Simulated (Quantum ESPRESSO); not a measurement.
# Band gap under strain: 1T-SbSBr monolayer

Runs of 1T-SbSBr monolayer, by vdW-DF-cx in Quantum ESPRESSO; each point is a run of its own. Spin–orbit coupling is left out.

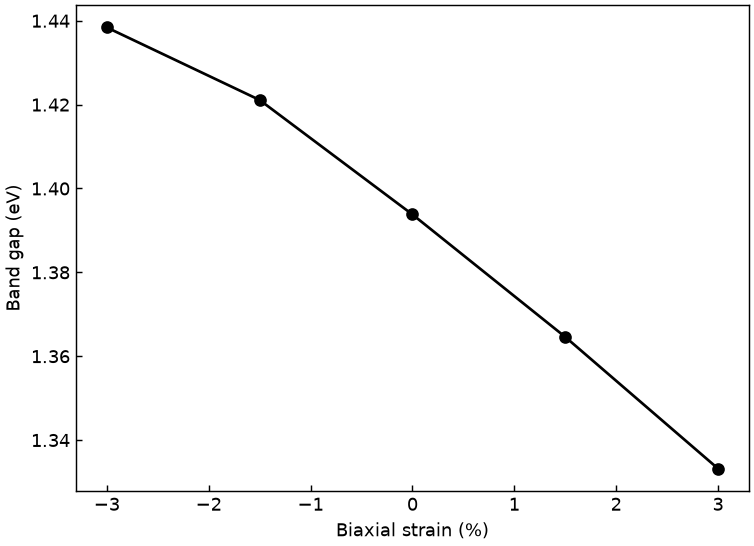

The gap is 1.39 eV in the starting cell, from which the strain counts, 1.44 eV at −3 % and 1.33 eV at +3 %. Among these cells the one at −1.5 % has the lowest energy, so the starting cell isn't quite the equilibrium of this functional. The gaps are taken between the mesh's k-points, so a finer mesh can make them a little smaller.

Values given without a source come from calculations.

The run (Quantum ESPRESSO, whole script of 5 runs, vdW-DF-cx, SbSBr, k-mesh 12×12×1, cutoff 40 Ry) took 5 min on 2 MPI ranks of AMD EPYC 9R45 (Zen 5), shared host.

[This study's Quantum ESPRESSO runs used version 7.5.]
